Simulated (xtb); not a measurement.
# C$_{2}$H$_{6}$GeO: calculation of the molecule and its ions

System: C$_{2}$H$_{6}$GeO.
Method: GFN2-xTB (xtb 6.7.1).

The geometry was optimised with GFN2-xTB.

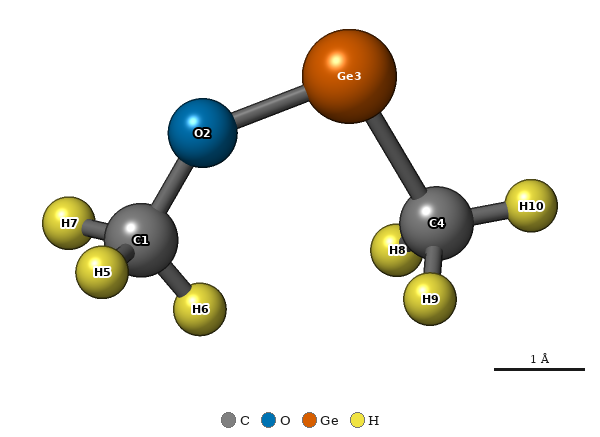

Figure 1. The structure (ball-and-stick view, seen at a tilt; atoms are numbered from 1 in the order of the input). Sticks mark near contacts.

Input (coord)
```
$coord
     -1.053352239128      1.324149992787     -2.634316012251  c
      1.515957194436      1.250034934179     -1.980584156698  o
      3.419988545825      0.101119244929      0.503290758772  ge
      0.718549461628     -1.465085767161      2.824743713829  c
     -1.640357865220      3.293339100953     -2.840466235186  h
     -2.237416834296      0.415626363850     -1.208687726572  h
     -1.317649334918      0.360314080182     -4.441517797014  h
     -0.316510228614     -2.949484535316      1.836001210903  h
     -0.638538457511     -0.034336323684      3.427736422936  h
      1.549310860536     -2.295620398934      4.513818718542  h
$end
```

Hardware: 1 thread of Intel Xeon @ 2.50GHz (Skylake/Cascade Lake), 189 GiB of memory available, shared host.

Run as:
```bash
xtb coord --acc 100 --gfn 2 --vipea > coord.out
```

Output
```
* xtb version 6.7.1
   ID    Z sym.   atoms
    1    6 c      1, 4
    2    8 o      2
    3   32 ge     3
    4    1 h      5-10

           -------------------------------------------------
          |                Calculation Setup                |
           -------------------------------------------------

          program call               : xtb coord --acc 100 --gfn 2 --vipea
          coordinate file            : coord
          omp threads                :                     1

           -------------------------------------------------
          |                 G F N 2 - x T B                 |
           -------------------------------------------------

      * Hamiltonian:
        H0-scaling (s, p, d)           1.850000    2.230000    2.230000
        zeta-weighting                 0.500000
      * Dispersion:
        s8                             2.700000
        a1                             0.520000
        a2                             5.000000
        s9                             5.000000
      * Repulsion:
        kExp                           1.500000    1.000000
        rExp                           1.000000
      * Coulomb:
        alpha                          2.000000
        third order                    shell-resolved
        anisotropic                    true
        a3                             3.000000
        a5                             4.000000
        cn-shift                       1.200000
        cn-exp                         4.000000
        max-rad                        5.000000

          ...................................................
          :                      SETUP                      :
          :.................................................:
          :  # basis functions                  28          :
          :  # atomic orbitals                  27          :
          :  # shells                           15          :
          :  # electrons                        24          :
          :  max. iterations                   250          :
          :  Hamiltonian                  GFN2-xTB          :
          :  restarted?                      false          :
          :  GBSA solvation                  false          :
          :  PC potential                    false          :
          :  electronic temp.          300.0000000     K    :
          :  accuracy                  100.0000000          :
          :  -> integral cutoff          0.2000000E+02      :
          :  -> integral neglect         0.1000000E-05      :
          :  -> SCF convergence          0.1000000E-03 Eh   :
          :  -> wf. convergence          0.1000000E-01 e    :
          :  Broyden damping             0.4000000          :
          :  net charge                          0          :
          :  unpaired electrons                  0          :
          ...................................................

 iter      E             dE          RMSdq      gap      omega  full diag
   1    -13.1766121 -0.131766E+02  0.126E+01    2.11       0.0  T
   2    -13.2919696 -0.115357E+00  0.746E+00    4.71       1.0  T
   3    -13.4721311 -0.180162E+00  0.442E+00    3.22       1.0  T
   4    -13.4084920  0.636391E-01  0.423E+00    2.86       1.0  T
   5    -13.4741383 -0.656462E-01  0.819E-01    3.38       1.0  T
   6    -13.4744874 -0.349174E-03  0.321E-01    3.42       1.0  T
   7    -13.4745330 -0.456077E-04  0.257E-02    3.45       1.2  T
   8    -13.4745363 -0.322921E-05  0.126E-02    3.44       2.5  T

   *** convergence criteria satisfied after 8 iterations ***

         #    Occupation            Energy/Eh            Energy/eV
      -------------------------------------------------------------
         1        2.0000           -0.6759818             -18.3944
       ...           ...                  ...                  ...
         6        2.0000           -0.5159171             -14.0388
         7        2.0000           -0.5020766             -13.6622
         8        2.0000           -0.4552263             -12.3873
         9        2.0000           -0.4527172             -12.3191
        10        2.0000           -0.4167056             -11.3391
        11        2.0000           -0.4128044             -11.2330
        12        2.0000           -0.3633050              -9.8860 (HOMO)
        13                         -0.2367972              -6.4436 (LUMO)
        14                         -0.1345751              -3.6620
        15                         -0.0886257              -2.4116
        16                          0.0418436               1.1386
        17                          0.0599566               1.6315
       ...                                ...                  ...
        27                          0.7451525              20.2766
      -------------------------------------------------------------
                  HL-Gap            0.1265078 Eh            3.4425 eV
             Fermi-level           -0.3000511 Eh           -8.1648 eV

 SCC (total)                   0 d,  0 h,  0 min,  0.008 sec
 SCC setup                      ...        0 min,  0.000 sec (  1.383%)
 Dispersion                     ...        0 min,  0.000 sec (  0.731%)
 classical contributions        ...        0 min,  0.000 sec (  0.260%)
 integral evaluation            ...        0 min,  0.001 sec ( 12.390%)
 iterations                     ...        0 min,  0.004 sec ( 50.478%)
 molecular gradient             ...        0 min,  0.003 sec ( 30.966%)
 printout                       ...        0 min,  0.000 sec (  3.494%)

         :::::::::::::::::::::::::::::::::::::::::::::::::::::
         ::                     SUMMARY                     ::
         :::::::::::::::::::::::::::::::::::::::::::::::::::::
         :: total energy             -13.359432043755 Eh    ::
         :: gradient norm              0.000122258696 Eh/a0 ::
         :: HOMO-LUMO gap              3.442452012349 eV    ::
         ::.................................................::
         :: SCC energy               -13.474533856246 Eh    ::
         :: -> isotropic ES            0.010488552365 Eh    ::
         :: -> anisotropic ES          0.002902097030 Eh    ::
         :: -> anisotropic XC          0.003457538645 Eh    ::
         :: -> dispersion             -0.005053133316 Eh    ::
         :: repulsion energy           0.115101812491 Eh    ::
         :: add. restraining           0.000000000000 Eh    ::
         :: total charge               0.000000000000 e     ::
         :::::::::::::::::::::::::::::::::::::::::::::::::::::

           -------------------------------------------------
          |        vertical delta SCC IP calculation        |
           -------------------------------------------------

 iter      E             dE          RMSdq      gap      omega  full diag
   1    -12.9233774 -0.129234E+02  0.394E+00    3.44       0.0  T
   2    -12.8286951  0.946823E-01  0.412E+00    3.48       1.0  T
   3    -12.9514690 -0.122774E+00  0.249E+00    3.61       1.0  T
   4    -12.9731864 -0.217174E-01  0.200E+00    3.72       1.0  T
   5    -12.9713686  0.181781E-02  0.211E+00    3.67       1.0  T
   6    -12.8836505  0.877181E-01  0.381E+00    3.75       1.0  T
   7    -12.9788340 -0.951836E-01  0.804E-01    3.90       1.0  T
   8    -12.9821204 -0.328638E-02  0.278E-01    4.02       1.0  T
   9    -12.9822410 -0.120559E-03  0.201E-01    4.02       1.0  T
  10    -12.9823354 -0.944549E-04  0.390E-02    4.03       1.0  T
  11    -12.9823260  0.947467E-05  0.544E-02    4.03       1.0  T
     SCC iter.                  ...        0 min,  0.005 sec
     gradient                   ...        0 min,  0.003 sec
------------------------------------------------------------------------
empirical IP shift (eV):    4.8455
delta SCC IP (eV):    8.5482
------------------------------------------------------------------------
           -------------------------------------------------
          |        vertical delta SCC EA calculation        |
           -------------------------------------------------

 iter      E             dE          RMSdq      gap      omega  full diag
   1    -13.3838719 -0.133839E+02  0.931E+00    2.62       0.0  T
   2    -13.5551419 -0.171270E+00  0.129E+01    2.43       1.0  T
   3    -13.5097083  0.454336E-01  0.176E+01    2.22       1.0  T
   4    -13.5765790 -0.668707E-01  0.390E+00    2.64       1.0  T
   5    -13.5794935 -0.291447E-02  0.180E+00    2.70       1.0  T
   6    -13.5802012 -0.707748E-03  0.151E-01    2.75       1.0  T
   7    -13.5802054 -0.415726E-05  0.285E-02    2.75       1.1  T
   8    -13.5802072 -0.184262E-05  0.135E-02    2.75       2.3  T
     SCC iter.                  ...        0 min,  0.003 sec
     gradient                   ...        0 min,  0.002 sec
------------------------------------------------------------------------
empirical EA shift (eV):    4.8455
delta SCC EA (eV):   -1.9701
------------------------------------------------------------------------
           -------------------------------------------------
          |                Property Printout                |
           -------------------------------------------------

    * Orbital Energies and Occupations

         #    Occupation            Energy/Eh            Energy/eV
      -------------------------------------------------------------
         1        2.0000           -0.4547804             -12.3752
         2        2.0000           -0.4182533             -11.3813
         3        2.0000           -0.3589855              -9.7685
         4        2.0000           -0.3373719              -9.1804
         5        2.0000           -0.3346621              -9.1066
         6        2.0000           -0.3265098              -8.8848
         7        2.0000           -0.2607359              -7.0950
         8        2.0000           -0.2542218              -6.9177
         9        2.0000           -0.2531224              -6.8878
        10        2.0000           -0.1995973              -5.4313
        11        2.0000           -0.1855878              -5.0501
        12        2.0000           -0.1187867              -3.2324
        13        1.0000            0.0279281               0.7600 (HOMO)
        14                          0.1290594               3.5119 (LUMO)
        15                          0.1846400               5.0243
        16                          0.2998115               8.1583
        17                          0.3277274               8.9179
        18                          0.3331667               9.0659
        19                          0.3418450               9.3021
        20                          0.3607028               9.8152
        21                          0.4037213              10.9858
        22                          0.4049479              11.0192
        23                          0.4076054              11.0915
        24                          0.4622140              12.5775
       ...                                ...                  ...
        27                          1.0392395              28.2791
      -------------------------------------------------------------
                  HL-Gap            0.1011313 Eh            2.7519 eV
             Fermi-level            0.0165322 Eh            0.4499 eV

     #   Z          covCN         q      C6AA      α(0)
     1   6 c        3.636     0.101    19.275     6.317
     2   8 o        1.630    -0.501    22.928     6.463
     3  32 ge       1.656    -0.060   261.348    33.815
     4   6 c        3.637    -0.154    23.902     7.033
     5   1 h        0.924    -0.043     3.925     3.098
     6   1 h        0.924    -0.024     3.516     2.932
     7   1 h        0.924    -0.043     3.925     3.098
     8   1 h        0.924    -0.090     5.224     3.574
     9   1 h        0.924    -0.090     5.224     3.574
    10   1 h        0.925    -0.095     5.391     3.631

 Mol. C6AA /au·bohr⁶  :       1798.129473
 Mol. C8AA /au·bohr⁸  :      71363.350928
 Mol. α(0) /au        :         73.536800

Wiberg/Mayer (AO) data.
largest (>0.10) Wiberg bond orders for each atom

 ---------------------------------------------------------------------------
     #   Z sym  total        # sym  WBO       # sym  WBO       # sym  WBO
 ---------------------------------------------------------------------------
     1   6 c    3.990 --     2 o    1.039     6 h    0.988     7 h    0.980
                             5 h    0.980
     2   8 o    1.990 --     1 c    1.039     3 ge   0.889
     3  32 ge   1.688 --     2 o    0.889     4 c    0.810
     4   6 c    3.809 --    10 h    0.996     9 h    0.990     8 h    0.990
                             3 ge   0.810
     5   1 h    0.998 --     1 c    0.980
     6   1 h    0.999 --     1 c    0.988
     7   1 h    0.998 --     1 c    0.980
     8   1 h    0.992 --     4 c    0.990
     9   1 h    0.992 --     4 c    0.990
    10   1 h    0.991 --     4 c    0.996
 ---------------------------------------------------------------------------

Topologies differ in total number of bonds
Writing topology from bond orders to xtbtopo.mol

molecular dipole:
                 x           y           z       tot (Debye)
 q only:       -1.063       0.046      -0.298
   full:       -2.752      -0.157      -0.268       7.040
molecular quadrupole (traceless):
                xx          xy          yy          xz          yz          zz
 q only:        2.454      -0.633       2.027       0.652       5.233      -4.482
  q+dip:       -8.474      -1.343       7.163      -1.216       4.489       1.311
   full:       -7.078      -1.352       5.429      -0.404       3.001       1.649

           -------------------------------------------------
          | TOTAL ENERGY              -13.465102979520 Eh   |
          | GRADIENT NORM               0.089775302003 Eh/α |
          | HOMO-LUMO GAP               2.751922153537 eV   |
           -------------------------------------------------

------------------------------------------------------------------------
------------------------------------------------------------------------
 total:
 *  cpu-time:     0 d,  0 h,  0 min,  0.039 sec
 * ratio c/w:     0.983 speedup
 SCF:
 *  cpu-time:     0 d,  0 h,  0 min,  0.024 sec
 * ratio c/w:     0.995 speedup
```

Standard error
```
normal termination of xtb
```

Summary

```json
{"quantity": "outcome", "value": "converged"}
{"quantity": "electrons treated", "value": "24"}
{"quantity": "total energy", "value": "−13.359432 hartree"}
{"quantity": "dispersion energy", "value": "−0.005053 hartree"}
{"quantity": "basis functions", "value": "28"}
{"quantity": "peak memory", "value": "0.071 GiB"}
```

Remarks

Settings noted for this run: method = gfn2-xtb; task = vipea; x = {"accuracy": 100}; geo = {"prev": "A"}. These settings are looser than, or depart from, a standard set-up, so the numbers are not reference values for this system.
